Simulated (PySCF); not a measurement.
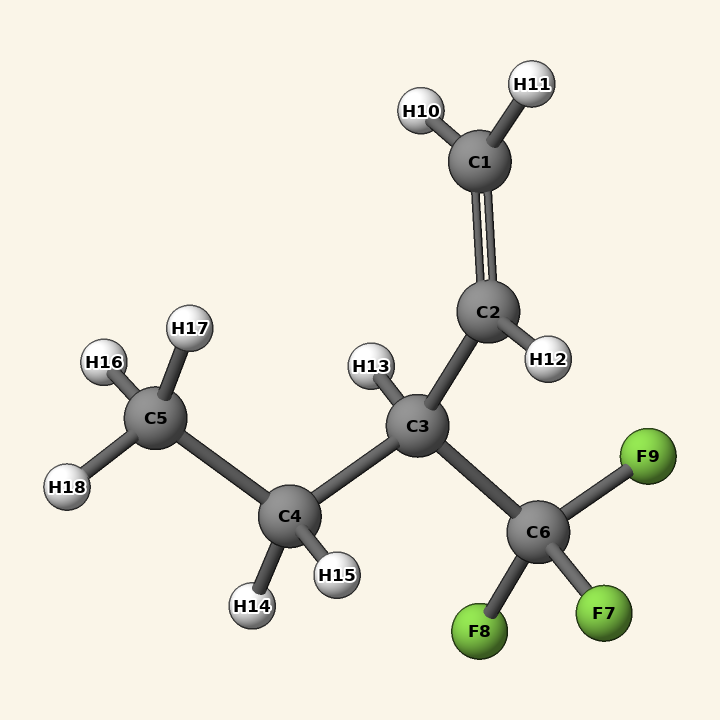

The questions are on isotropic NMR shieldings of the C atoms. The geometry was computed by an optimisation with PBE0-D3(BJ)/def2-SVP. No frequency run is at hand to confirm it as a minimum. Method: GIAO PBE0/pcSseg-1 NMR shielding, non-relativistic, IEF-PCM water (PySCF 2.14.0).

Which C atom is the most shielded (lowest chemical shift)?

C5 (172.2 ppm).

Which C atom is the least shielded (highest chemical shift)?

C2 (41.8 ppm).

How wide is the range of C shifts?

130.4 ppm.

Give the isotropic NMR shieldings of the C atoms atom by atom.

| atom | σ (ppm) |
| --- | --- |
| C1 | 53.0 |
| C2 | 41.8 |
| C3 | 130.3 |
| C4 | 162.1 |
| C5 | 172.2 |
| C6 | 51.6 |

Run time: the PBE0/pcSseg-1 NMR shielding run behind this (18 atoms in its input) took 32 s of wall time on one thread (processor not recorded).
